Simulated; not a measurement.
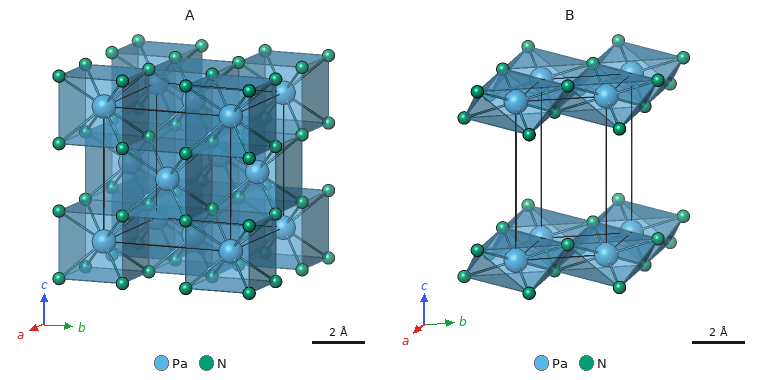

Two structures of PaN2, each relaxed to rest (conventional cells in solid outline, small ones repeated, not to one scale). Method: DFT PBEsol, scalar-relativistic, plane waves, PAW, with collinear spins.

**Give the type and space group of each.**

A: fluorite (CaF₂ type), Fm-3m. B: cadmium iodide (CdI₂, 1T) type, P-3m1.

**Which form lies lower?**

A is lower, by 593 meV/atom at this level of theory (energies at zero smearing). Volumes: A 12.9, B 24.2 Å³/atom.

One or both may be structure types tried for this composition rather than known phases.

Run times: of two timed runs behind this, the shorter took 4.9 s of wall time and the longer 25 s, on 4 threads of Arm Neoverse V1 or Intel Xeon Platinum 8488C (Sapphire Rapids). Shared hosts; development build.
